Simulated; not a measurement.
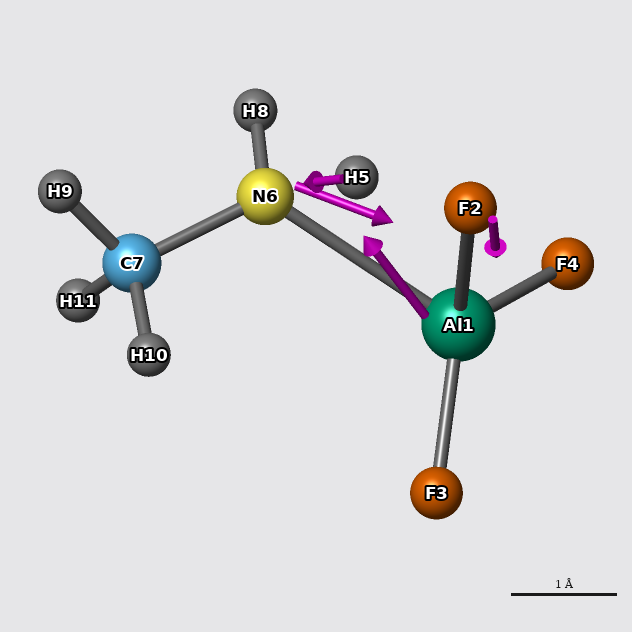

Arrows show the forces on the atoms, 0.3 Å of arrow for 1 eV/Å; forces under a tenth of the largest aren't drawn. Level of theory: PBE0-D4/def2-SVP.

Question: On which atom is the force largest, and how large is it?

Answer: On Al1: 3.92 eV/Å.

Question: Along which bond is the force strongest?

Answer: Al1–N6, now 2.236 Å: the forces pull its atoms together, so a first step downhill shortens it.

List the force components in the frame of the picture (x right, y up, z towards the viewer), in eV/Å.

| atom | Fx | Fy | Fz |
| --- | --- | --- | --- |
| Al1 | −1.96 | 2.55 | 2.25 |
| F2 | 0.12 | −1.23 | −1.77 |
| F3 | 0.00 | 0.00 | 0.00 |
| F4 | 0.00 | 0.00 | 0.00 |
| H5 | −1.27 | −0.14 | −1.27 |
| N6 | 3.10 | −1.17 | 0.79 |
| C7 | 0.00 | 0.00 | 0.00 |
| H8 | 0.00 | 0.00 | 0.00 |
| H9 | 0.00 | 0.00 | 0.00 |
| H10 | 0.00 | 0.00 | 0.01 |
| H11 | 0.00 | 0.00 | 0.00 |

The PBE0-D4/def2-SVP run behind this (11 atoms in its input) took 36 s of wall time on 8 threads of Arm Neoverse V2. Launch command: `dft run in.yaml --threads 8 --pin off --events-out ev --progress --plain --max-ram 19148MiB`. The host was shared, so the time is rough. The program was a development build.
